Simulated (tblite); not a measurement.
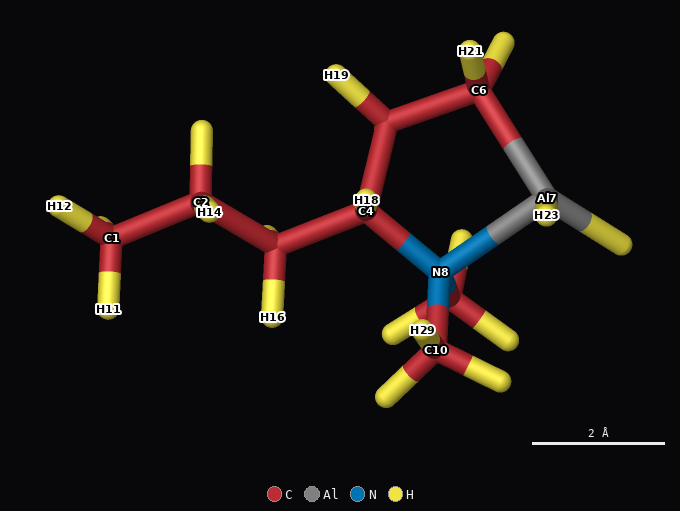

*The input geometry (stick view, seen on its broad side; atoms are numbered from 1 in the order of the input). Sticks mark near contacts.*

Frequency calculation, with input and output: C8H20AlN

System: C8H20AlN.
Method: GFN2-xTB harmonic vibrations, gas phase (tblite 0.8.0).

It belongs to a series of runs on one base structure; here: H on C replaced by nPr.

Input:
```
{"job": {"kind": "ir", "xc": "GFN2-xTB", "basis": "xTB"}, "charge": 0, "multiplicity": 1}
C      3.665351    -0.836663     0.538202
C      2.519314     0.057213     0.080700
C      1.160046    -0.559033     0.411307
C     -0.007369     0.320010    -0.053540
C     -0.272513     1.487382     0.904272
C     -1.459966     2.329842     0.398228
Al    -2.573759     1.115381    -0.769743
N     -1.268913    -0.407317    -0.282552
C     -1.761871    -1.112476     0.889363
C     -1.200840    -1.321976    -1.410312
H      3.605687    -1.811298     0.058342
H      4.623104    -0.388495     0.285894
H      3.629296    -0.982860     1.615434
H      2.590336     0.213974    -0.997926
H      2.609077     1.031175     0.563399
H      1.109019    -1.536922    -0.072665
H      1.093607    -0.715592     1.490901
H      0.238641     0.758978    -1.029867
H      0.638828     2.086200     0.980901
H     -0.478163     1.097326     1.903384
H     -1.055193     3.105737    -0.275355
H     -1.872567     2.895161     1.242245
H     -2.283349     1.260141    -2.304653
H     -3.932028     0.452518    -0.382819
H     -1.937921    -0.401418     1.693363
H     -2.718776    -1.569077     0.637695
H     -1.071050    -1.890097     1.226581
H     -2.220376    -1.599868    -1.684667
H     -0.750097    -0.817719    -2.263338
H     -0.635575    -2.231667    -1.185828
```

The first line tells a small driver script what to run in tblite; the rest is the geometry in Å.

Launched with:
```bash
OMP_NUM_THREADS=1 python <driver script> task.json out
```

The program's output:
```
mode    cm-1     km/mol
  1      51.1      0.77
  2      53.5      2.41
  3      80.5      0.79
  4     108.0      0.57
  5     117.0      0.74
  6     191.3      0.36
  7     200.9      1.01
  8     224.4      0.30
  9     232.0      0.04
 10     247.0      0.19
 11     269.9      0.97
 12     299.5      1.40
 13     303.5      7.07
 14     332.2      0.74
 15     349.8      1.41
 16     442.6      0.16
 17     457.0     10.63
 18     486.2      1.94
 19     512.0     35.74
 20     545.3     72.79
 21     580.9     10.92
 22     609.4     78.45
 23     677.8    529.82
 24     768.6    472.86
 25     778.9      8.69
 26     811.7      7.64
 27     873.8      2.62
 28     930.0     21.41
 29     947.1      7.75
 30     967.4      7.55
 31    1024.0     20.56
 32    1033.1      2.52
 33    1043.1      6.24
 34    1067.3     16.31
 35    1072.7      5.14
 36    1086.2      7.06
 37    1109.7      2.01
 38    1125.7      7.15
 39    1129.1     13.62
 40    1175.2      5.91
 41    1183.0      2.95
 42    1211.6     12.05
 43    1233.3      4.03
 44    1252.3      2.67
 45    1262.7      1.60
 46    1276.3      3.93
 47    1290.5      1.68
 48    1303.6      1.36
 49    1333.8      0.37
 50    1348.1      5.14
 51    1366.8      6.90
 52    1402.7      3.42
 53    1417.4      1.09
 54    1424.2      1.89
 55    1462.3      0.91
 56    1467.0      5.78
 57    1471.7      1.55
 58    1476.9     15.91
 59    1485.0      7.07
 60    1493.4      0.51
 61    1496.0      1.61
 62    1504.5      3.48
 63    1506.1      1.80
 64    1513.0      1.94
 65    1662.3    363.73
 66    1708.7    386.90
 67    2827.7     49.20
 68    2891.7     35.72
 69    2915.0     48.60
 70    2938.8     35.63
 71    2944.9     64.01
 72    2954.3     44.74
 73    2960.9      7.75
 74    2971.3     15.90
 75    2976.8     43.74
 76    2978.2     94.52
 77    2979.6     20.88
 78    2996.3     39.61
 79    3006.7     18.82
 80    3019.7     17.10
 81    3030.0      7.02
 82    3030.7     68.93
 83    3035.7     48.83
 84    3043.1     34.73
```

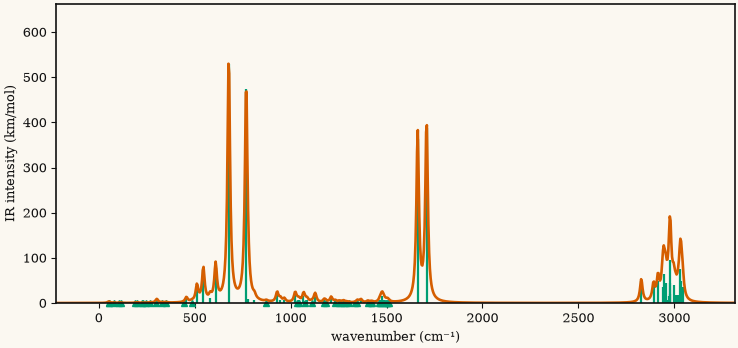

*Harmonic infrared spectrum, unscaled: sticks (degenerate modes added up, dark ones marked on the axis) with a Lorentzian envelope of 16 cm⁻¹ full width, scaled to the tallest stick.*

84 modes from 51 to 3043 cm⁻¹, none imaginary. The strongest line is at 678 cm⁻¹ (530 km/mol).

Summary:

| quantity | value |
| --- | --- |
| outcome | converged |
| total energy | −853.0097 eV |
| zero-point energy | 163.5000 kcal/mol |
| hardware | 1 CPU thread, shared host |
| wall time | 3.5 s |
| peak memory | 0.18 GiB |

Hardware used: one thread of Arm Neoverse N1. The machine was shared with other jobs.
